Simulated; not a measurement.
## Run report: ZrH₂ClOF₃, molecular dynamics (part 1 of 3)

The run: molecular dynamics of ZrH₂ClOF₃. Method and program: RKS B3LYP-D4/def2-SVP.

It belongs to a series of runs on one base structure; here: dynamics from the highest image of the converged band.

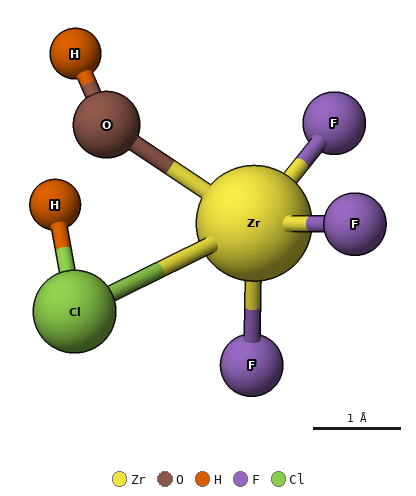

The starting structure (ball-and-stick view, seen at a tilt). Sticks mark near contacts.

Input:
```yaml
crystal:
  periodic: [false, false, false]
  atoms:
    - { symbol: Zr, position_ang: [0.057916, -0.193834, 0.011178] }
    - { symbol: O, position_ang: [-0.118187, -0.245288, 2.050183] }
    - { symbol: H, position_ang: [-0.544856, 0.240358, 2.766989] }
    - { symbol: F, position_ang: [1.709892, 0.371297, -0.749036] }
    - { symbol: F, position_ang: [-1.028934, 1.352022, -0.21732] }
    - { symbol: F, position_ang: [-0.879017, -1.486102, -1.027847] }
    - { symbol: Cl, position_ang: [1.432751, -2.313492, 1.298708] }
    - { symbol: H, position_ang: [0.692833, -1.392764, 2.104644] }
basis:
  gaussian: { orbitals: def2-SVP }
hamiltonian:
  xc: b3lyp
  dispersion: d4
md:
  timestep: 0.5
  n_steps: 200
  ensemble: nve
  temperature: 300.0
  initial_velocities: maxwell_boltzmann
  seed: 7002
```

Machine: 2 threads of Intel Xeon (Granite Rapids), 32 GiB of memory available, shared host.

Launched with:
```bash
dft run input.yaml --threads 2 --pin off --max-ram 3072MiB --backend cpu --events-out ev --progress --plain --runs-dir out
```

Log:
```
Engine: dft, x86_64-unknown-linux-gnu
Functional definition: B3LYP
  parameter a0 = 0.2
  parameter ax = 0.72
  parameter ac = 0.81
  exchange = (1 - a0 - ax)*slater_x + ax*b88_x + a0*exact_x
  correlation = (1 - ac)*vwn_rpa_c + ac*lyp_c
1187 factors; integrals over basis functions are off by at most 2.6e-4 eV
mean field evaluation 1: about -24020.8752 eV, gradient 7.9e1 eV
mean field evaluation 2: about -23966.0428 eV, gradient 2.0e2 eV
mean field evaluation 4: about -24031.0841 eV, gradient 1.0e1 eV
mean field evaluation 8: about -24031.2948 eV, gradient 2.4e-1 eV
mean field evaluation 16: about -24031.2949 eV, gradient 2.8e-5 eV
mean field -24031.29494074 eV, -883.1338000755 hartree, gradient 2.8e-5 eV, S^2 0.000000; 0 other end points of the search recorded, 0 dependent functions left out
the calculation of the forces begins
reference -24031.29526774 eV, -883.1338120923 hartree; 33, 33 occupied and 82, 82 virtual orbitals, 1187 factors
md step     0: t =     0.00 fs  T =   300.0 K  F+E_penalty+E_count = -24031.59461226 eV  E_kin = 0.232668 eV  conserved = -24031.36194426 eV  (29 SCF iters)
these checks for a lower state are left out or cut short: starts, cluster_reference, orbital_swaps, neighbouring_geometries, increment
1187 factors; integrals over basis functions are off by at most 2.6e-4 eV
mean field -24031.29371466 eV, -883.1337550179 hartree, gradient 9.6e-6 eV, S^2 0.000000; 0 other end points of the search recorded, 0 dependent functions left out
the calculation of the forces begins
reference -24031.29404172 eV, -883.1337670370 hartree; 33, 33 occupied and 82, 82 virtual orbitals, 1187 factors
md step     1: t =     0.50 fs  T =   298.2 K  F+E_penalty+E_count = -24031.59320883 eV  E_kin = 0.231284 eV  conserved = -24031.36192507 eV  (33 SCF iters, 3 dispersion substeps)
[... from here on the SCF iterations and repeated set-up lines of each step are left out, up to the last step ...]
md step     2: t =     1.00 fs  T =   293.4 K  F+E_penalty+E_count = -24031.58943970 eV  E_kin = 0.227556 eV  conserved = -24031.36188325 eV  (33 SCF iters, 3 dispersion substeps)
md step     3: t =     1.50 fs  T =   286.4 K  F+E_penalty+E_count = -24031.58394632 eV  E_kin = 0.222110 eV  conserved = -24031.36183682 eV  (33 SCF iters, 3 dispersion substeps)
md step     4: t =     2.00 fs  T =   278.0 K  F+E_penalty+E_count = -24031.57744512 eV  E_kin = 0.215641 eV  conserved = -24031.36180378 eV  (33 SCF iters, 3 dispersion substeps)
md step     5: t =     2.50 fs  T =   269.0 K  F+E_penalty+E_count = -24031.57045078 eV  E_kin = 0.208657 eV  conserved = -24031.36179384 eV  (25 SCF iters, 3 dispersion substeps)
md step     6: t =     3.00 fs  T =   259.6 K  F+E_penalty+E_count = -24031.56311962 eV  E_kin = 0.201314 eV  conserved = -24031.36180588 eV  (25 SCF iters, 3 dispersion substeps)
md step     7: t =     3.50 fs  T =   249.4 K  F+E_penalty+E_count = -24031.55526435 eV  E_kin = 0.193435 eV  conserved = -24031.36182916 eV  (25 SCF iters, 3 dispersion substeps)
md step     8: t =     4.00 fs  T =   238.1 K  F+E_penalty+E_count = -24031.54653000 eV  E_kin = 0.184684 eV  conserved = -24031.36184595 eV  (25 SCF iters, 3 dispersion substeps)
md step     9: t =     4.50 fs  T =   225.4 K  F+E_penalty+E_count = -24031.53666671 eV  E_kin = 0.174826 eV  conserved = -24031.36184039 eV  (25 SCF iters, 3 dispersion substeps)
md step    10: t =     5.00 fs  T =   211.4 K  F+E_penalty+E_count = -24031.52577440 eV  E_kin = 0.163968 eV  conserved = -24031.36180663 eV  (25 SCF iters, 3 dispersion substeps)
md step    11: t =     5.50 fs  T =   196.8 K  F+E_penalty+E_count = -24031.51438739 eV  E_kin = 0.152633 eV  conserved = -24031.36175430 eV  (25 SCF iters, 3 dispersion substeps)
md step    12: t =     6.00 fs  T =   182.6 K  F+E_penalty+E_count = -24031.50332006 eV  E_kin = 0.141614 eV  conserved = -24031.36170574 eV  (24 SCF iters, 3 dispersion substeps)
md step    13: t =     6.50 fs  T =   169.7 K  F+E_penalty+E_count = -24031.49332359 eV  E_kin = 0.131640 eV  conserved = -24031.36168365 eV  (25 SCF iters, 3 dispersion substeps)
md step    14: t =     7.00 fs  T =   158.7 K  F+E_penalty+E_count = -24031.48473969 eV  E_kin = 0.123043 eV  conserved = -24031.36169701 eV  (25 SCF iters, 3 dispersion substeps)
md step    15: t =     7.50 fs  T =   149.1 K  F+E_penalty+E_count = -24031.47736476 eV  E_kin = 0.115630 eV  conserved = -24031.36173501 eV  (26 SCF iters, 3 dispersion substeps)
md step    16: t =     8.00 fs  T =   140.3 K  F+E_penalty+E_count = -24031.47061410 eV  E_kin = 0.108840 eV  conserved = -24031.36177438 eV  (25 SCF iters, 3 dispersion substeps)
md step    17: t =     8.50 fs  T =   131.6 K  F+E_penalty+E_count = -24031.46387901 eV  E_kin = 0.102086 eV  conserved = -24031.36179327 eV  (25 SCF iters, 3 dispersion substeps)
md step    18: t =     9.00 fs  T =   122.6 K  F+E_penalty+E_count = -24031.45686076 eV  E_kin = 0.095077 eV  conserved = -24031.36178355 eV  (26 SCF iters, 3 dispersion substeps)
md step    19: t =     9.50 fs  T =   113.4 K  F+E_penalty+E_count = -24031.44970362 eV  E_kin = 0.087951 eV  conserved = -24031.36175224 eV  (25 SCF iters, 3 dispersion substeps)
md step    20: t =    10.00 fs  T =   104.7 K  F+E_penalty+E_count = -24031.44289220 eV  E_kin = 0.081177 eV  conserved = -24031.36171566 eV  (26 SCF iters, 3 dispersion substeps)
md step    21: t =    10.50 fs  T =    97.1 K  F+E_penalty+E_count = -24031.43699976 eV  E_kin = 0.075309 eV  conserved = -24031.36169077 eV  (30 SCF iters, 3 dispersion substeps)
md step    22: t =    11.00 fs  T =    91.2 K  F+E_penalty+E_count = -24031.43242246 eV  E_kin = 0.070735 eV  conserved = -24031.36168785 eV  (25 SCF iters, 3 dispersion substeps)
md step    23: t =    11.50 fs  T =    87.0 K  F+E_penalty+E_count = -24031.42921572 eV  E_kin = 0.067509 eV  conserved = -24031.36170685 eV  (25 SCF iters, 3 dispersion substeps)
md step    24: t =    12.00 fs  T =    84.3 K  F+E_penalty+E_count = -24031.42709451 eV  E_kin = 0.065357 eV  conserved = -24031.36173732 eV  (26 SCF iters, 3 dispersion substeps)
md step    25: t =    12.50 fs  T =    82.3 K  F+E_penalty+E_count = -24031.42559830 eV  E_kin = 0.063836 eV  conserved = -24031.36176210 eV  (26 SCF iters, 3 dispersion substeps)
md step    26: t =    13.00 fs  T =    80.7 K  F+E_penalty+E_count = -24031.42435922 eV  E_kin = 0.062595 eV  conserved = -24031.36176451 eV  (25 SCF iters, 3 dispersion substeps)
md step    27: t =    13.50 fs  T =    79.5 K  F+E_penalty+E_count = -24031.42335790 eV  E_kin = 0.061620 eV  conserved = -24031.36173755 eV  (25 SCF iters, 3 dispersion substeps)
md step    28: t =    14.00 fs  T =    79.1 K  F+E_penalty+E_count = -24031.42302777 eV  E_kin = 0.061338 eV  conserved = -24031.36168959 eV  (26 SCF iters, 3 dispersion substeps)
md step    29: t =    14.50 fs  T =    80.6 K  F+E_penalty+E_count = -24031.42411759 eV  E_kin = 0.062474 eV  conserved = -24031.36164333 eV  (25 SCF iters, 3 dispersion substeps)
md step    30: t =    15.00 fs  T =    84.7 K  F+E_penalty+E_count = -24031.42734190 eV  E_kin = 0.065718 eV  conserved = -24031.36162392 eV  (25 SCF iters, 3 dispersion substeps)
md step    31: t =    15.50 fs  T =    92.0 K  F+E_penalty+E_count = -24031.43299726 eV  E_kin = 0.071353 eV  conserved = -24031.36164390 eV  (25 SCF iters, 3 dispersion substeps)
md step    32: t =    16.00 fs  T =   102.0 K  F+E_penalty+E_count = -24031.44077275 eV  E_kin = 0.079078 eV  conserved = -24031.36169501 eV  (24 SCF iters, 3 dispersion substeps)
md step    33: t =    16.50 fs  T =   113.6 K  F+E_penalty+E_count = -24031.44987504 eV  E_kin = 0.088121 eV  conserved = -24031.36175368 eV  (24 SCF iters, 3 dispersion substeps)
md step    34: t =    17.00 fs  T =   125.8 K  F+E_penalty+E_count = -24031.45938728 eV  E_kin = 0.097592 eV  conserved = -24031.36179565 eV  (26 SCF iters, 3 dispersion substeps)
md step    35: t =    17.50 fs  T =   137.8 K  F+E_penalty+E_count = -24031.46864316 eV  E_kin = 0.106834 eV  conserved = -24031.36180885 eV  (25 SCF iters, 3 dispersion substeps)
md step    36: t =    18.00 fs  T =   149.1 K  F+E_penalty+E_count = -24031.47741839 eV  E_kin = 0.115621 eV  conserved = -24031.36179721 eV  (26 SCF iters, 3 dispersion substeps)
md step    37: t =    18.50 fs  T =   160.0 K  F+E_penalty+E_count = -24031.48587628 eV  E_kin = 0.124101 eV  conserved = -24031.36177558 eV  (26 SCF iters, 3 dispersion substeps)
md step    38: t =    19.00 fs  T =   170.9 K  F+E_penalty+E_count = -24031.49433969 eV  E_kin = 0.132578 eV  conserved = -24031.36176132 eV  (26 SCF iters, 3 dispersion substeps)
md step    39: t =    19.50 fs  T =   182.1 K  F+E_penalty+E_count = -24031.50302184 eV  E_kin = 0.141256 eV  conserved = -24031.36176617 eV  (26 SCF iters, 3 dispersion substeps)
md step    40: t =    20.00 fs  T =   193.5 K  F+E_penalty+E_count = -24031.51184031 eV  E_kin = 0.150048 eV  conserved = -24031.36179215 eV  (27 SCF iters, 3 dispersion substeps)
md step    41: t =    20.50 fs  T =   204.4 K  F+E_penalty+E_count = -24031.52038545 eV  E_kin = 0.158555 eV  conserved = -24031.36183076 eV  (34 SCF iters, 3 dispersion substeps)
md step    42: t =    21.00 fs  T =   214.3 K  F+E_penalty+E_count = -24031.52805565 eV  E_kin = 0.166190 eV  conserved = -24031.36186592 eV  (35 SCF iters, 3 dispersion substeps)
md step    43: t =    21.50 fs  T =   222.3 K  F+E_penalty+E_count = -24031.53430985 eV  E_kin = 0.172429 eV  conserved = -24031.36188054 eV  (34 SCF iters, 3 dispersion substeps)
md step    44: t =    22.00 fs  T =   228.3 K  F+E_penalty+E_count = -24031.53893240 eV  E_kin = 0.177067 eV  conserved = -24031.36186508 eV  (30 SCF iters, 3 dispersion substeps)
md step    45: t =    22.50 fs  T =   232.5 K  F+E_penalty+E_count = -24031.54217614 eV  E_kin = 0.180352 eV  conserved = -24031.36182437 eV  (34 SCF iters, 3 dispersion substeps)
md step    46: t =    23.00 fs  T =   235.8 K  F+E_penalty+E_count = -24031.54468095 eV  E_kin = 0.182903 eV  conserved = -24031.36177772 eV  (25 SCF iters, 3 dispersion substeps)
md step    47: t =    23.50 fs  T =   239.1 K  F+E_penalty+E_count = -24031.54717310 eV  E_kin = 0.185424 eV  conserved = -24031.36174954 eV  (25 SCF iters, 3 dispersion substeps)
md step    48: t =    24.00 fs  T =   242.8 K  F+E_penalty+E_count = -24031.55009222 eV  E_kin = 0.188338 eV  conserved = -24031.36175466 eV  (26 SCF iters, 3 dispersion substeps)
md step    49: t =    24.50 fs  T =   247.0 K  F+E_penalty+E_count = -24031.55336526 eV  E_kin = 0.191576 eV  conserved = -24031.36178903 eV  (24 SCF iters, 3 dispersion substeps)
md step    50: t =    25.00 fs  T =   251.0 K  F+E_penalty+E_count = -24031.55646777 eV  E_kin = 0.194635 eV  conserved = -24031.36183265 eV  (33 SCF iters, 3 dispersion substeps)
md step    51: t =    25.50 fs  T =   253.8 K  F+E_penalty+E_count = -24031.55872744 eV  E_kin = 0.196865 eV  conserved = -24031.36186276 eV  (33 SCF iters, 3 dispersion substeps)
md step    52: t =    26.00 fs  T =   255.1 K  F+E_penalty+E_count = -24031.55967416 eV  E_kin = 0.197807 eV  conserved = -24031.36186696 eV  (33 SCF iters, 3 dispersion substeps)
md step    53: t =    26.50 fs  T =   254.5 K  F+E_penalty+E_count = -24031.55923589 eV  E_kin = 0.197388 eV  conserved = -24031.36184834 eV  (33 SCF iters, 3 dispersion substeps)
md step    54: t =    27.00 fs  T =   252.6 K  F+E_penalty+E_count = -24031.55769770 eV  E_kin = 0.195876 eV  conserved = -24031.36182149 eV  (33 SCF iters, 3 dispersion substeps)
md step    55: t =    27.50 fs  T =   249.7 K  F+E_penalty+E_count = -24031.55547920 eV  E_kin = 0.193675 eV  conserved = -24031.36180423 eV  (33 SCF iters, 3 dispersion substeps)
md step    56: t =    28.00 fs  T =   246.3 K  F+E_penalty+E_count = -24031.55285869 eV  E_kin = 0.191049 eV  conserved = -24031.36180926 eV  (33 SCF iters, 3 dispersion substeps)
md step    57: t =    28.50 fs  T =   242.3 K  F+E_penalty+E_count = -24031.54977374 eV  E_kin = 0.187935 eV  conserved = -24031.36183913 eV  (33 SCF iters, 3 dispersion substeps)
md step    58: t =    29.00 fs  T =   237.1 K  F+E_penalty+E_count = -24031.54578184 eV  E_kin = 0.183897 eV  conserved = -24031.36188467 eV  (32 SCF iters, 3 dispersion substeps)
md step    59: t =    29.50 fs  T =   229.9 K  F+E_penalty+E_count = -24031.54020580 eV  E_kin = 0.178278 eV  conserved = -24031.36192736 eV  (32 SCF iters, 3 dispersion substeps)
md step    60: t =    30.00 fs  T =   219.8 K  F+E_penalty+E_count = -24031.53242355 eV  E_kin = 0.170478 eV  conserved = -24031.36194584 eV  (32 SCF iters, 3 dispersion substeps)
md step    61: t =    30.50 fs  T =   206.7 K  F+E_penalty+E_count = -24031.52219868 eV  E_kin = 0.160274 eV  conserved = -24031.36192516 eV  (32 SCF iters, 3 dispersion substeps)
md step    62: t =    31.00 fs  T =   190.9 K  F+E_penalty+E_count = -24031.50990493 eV  E_kin = 0.148039 eV  conserved = -24031.36186569 eV  (32 SCF iters, 3 dispersion substeps)
md step    63: t =    31.50 fs  T =   173.7 K  F+E_penalty+E_count = -24031.49651007 eV  E_kin = 0.134724 eV  conserved = -24031.36178588 eV  (32 SCF iters, 3 dispersion substeps)
md step    64: t =    32.00 fs  T =   156.8 K  F+E_penalty+E_count = -24031.48328436 eV  E_kin = 0.121569 eV  conserved = -24031.36171502 eV  (30 SCF iters, 3 dispersion substeps)
md step    65: t =    32.50 fs  T =   141.4 K  F+E_penalty+E_count = -24031.47135230 eV  E_kin = 0.109675 eV  conserved = -24031.36167703 eV  (25 SCF iters, 3 dispersion substeps)
md step    66: t =    33.00 fs  T =   128.5 K  F+E_penalty+E_count = -24031.46132345 eV  E_kin = 0.099645 eV  conserved = -24031.36167830 eV  (24 SCF iters, 3 dispersion substeps)
md step    67: t =    33.50 fs  T =   118.0 K  F+E_penalty+E_count = -24031.45319556 eV  E_kin = 0.091490 eV  conserved = -24031.36170561 eV  (24 SCF iters, 3 dispersion substeps)
md step    68: t =    34.00 fs  T =   109.4 K  F+E_penalty+E_count = -24031.44655422 eV  E_kin = 0.084817 eV  conserved = -24031.36173704 eV  (24 SCF iters, 3 dispersion substeps)
md step    69: t =    34.50 fs  T =   102.1 K  F+E_penalty+E_count = -24031.44091003 eV  E_kin = 0.079155 eV  conserved = -24031.36175508 eV  (24 SCF iters, 3 dispersion substeps)
md step    70: t =    35.00 fs  T =    95.7 K  F+E_penalty+E_count = -24031.43596920 eV  E_kin = 0.074214 eV  conserved = -24031.36175565 eV  (25 SCF iters, 3 dispersion substeps)
md step    71: t =    35.50 fs  T =    90.2 K  F+E_penalty+E_count = -24031.43171196 eV  E_kin = 0.069967 eV  conserved = -24031.36174466 eV  (25 SCF iters, 3 dispersion substeps)
md step    72: t =    36.00 fs  T =    85.8 K  F+E_penalty+E_count = -24031.42829730 eV  E_kin = 0.066563 eV  conserved = -24031.36173382 eV  (25 SCF iters, 3 dispersion substeps)
md step    73: t =    36.50 fs  T =    82.7 K  F+E_penalty+E_count = -24031.42588089 eV  E_kin = 0.064147 eV  conserved = -24031.36173340 eV  (25 SCF iters, 3 dispersion substeps)
md step    74: t =    37.00 fs  T =    80.9 K  F+E_penalty+E_count = -24031.42445695 eV  E_kin = 0.062710 eV  conserved = -24031.36174688 eV  (25 SCF iters, 3 dispersion substeps)
md step    75: t =    37.50 fs  T =    80.0 K  F+E_penalty+E_count = -24031.42380430 eV  E_kin = 0.062035 eV  conserved = -24031.36176927 eV  (25 SCF iters, 3 dispersion substeps)
md step    76: t =    38.00 fs  T =    79.7 K  F+E_penalty+E_count = -24031.42356754 eV  E_kin = 0.061779 eV  conserved = -24031.36178832 eV  (25 SCF iters, 3 dispersion substeps)
md step    77: t =    38.50 fs  T =    79.5 K  F+E_penalty+E_count = -24031.42345182 eV  E_kin = 0.061663 eV  conserved = -24031.36178927 eV  (25 SCF iters, 3 dispersion substeps)
md step    78: t =    39.00 fs  T =    79.5 K  F+E_penalty+E_count = -24031.42345268 eV  E_kin = 0.061690 eV  conserved = -24031.36176255 eV  (25 SCF iters, 3 dispersion substeps)
md step    79: t =    39.50 fs  T =    80.3 K  F+E_penalty+E_count = -24031.42400000 eV  E_kin = 0.062289 eV  conserved = -24031.36171119 eV  (25 SCF iters, 3 dispersion substeps)
md step    80: t =    40.00 fs  T =    82.8 K  F+E_penalty+E_count = -24031.42590158 eV  E_kin = 0.064248 eV  conserved = -24031.36165348 eV  (25 SCF iters, 3 dispersion substeps)
md step    81: t =    40.50 fs  T =    88.2 K  F+E_penalty+E_count = -24031.43005532 eV  E_kin = 0.068439 eV  conserved = -24031.36161583 eV  (25 SCF iters, 3 dispersion substeps)
md step    82: t =    41.00 fs  T =    97.2 K  F+E_penalty+E_count = -24031.43704181 eV  E_kin = 0.075423 eV  conserved = -24031.36161909 eV  (24 SCF iters, 3 dispersion substeps)
md step    83: t =    41.50 fs  T =   109.8 K  F+E_penalty+E_count = -24031.44681088 eV  E_kin = 0.085146 eV  conserved = -24031.36166463 eV  (25 SCF iters, 3 dispersion substeps)
md step    84: t =    42.00 fs  T =   125.0 K  F+E_penalty+E_count = -24031.45865213 eV  E_kin = 0.096917 eV  conserved = -24031.36173556 eV  (25 SCF iters, 3 dispersion substeps)
md step    85: t =    42.50 fs  T =   141.4 K  F+E_penalty+E_count = -24031.47145737 eV  E_kin = 0.109651 eV  conserved = -24031.36180643 eV  (26 SCF iters, 3 dispersion substeps)
md step    86: t =    43.00 fs  T =   157.6 K  F+E_penalty+E_count = -24031.48411539 eV  E_kin = 0.122258 eV  conserved = -24031.36185723 eV  (32 SCF iters, 3 dispersion substeps)
md step    87: t =    43.50 fs  T =   172.7 K  F+E_penalty+E_count = -24031.49582325 eV  E_kin = 0.133941 eV  conserved = -24031.36188222 eV  (32 SCF iters, 3 dispersion substeps)
```

The B3LYP-D4/def2-SVP dynamics run behind this (8 atoms in its input) took 7.1 min on 2 threads of Intel Xeon 6975P-C (Granite Rapids). The machine was shared with other jobs. The program was a development build.
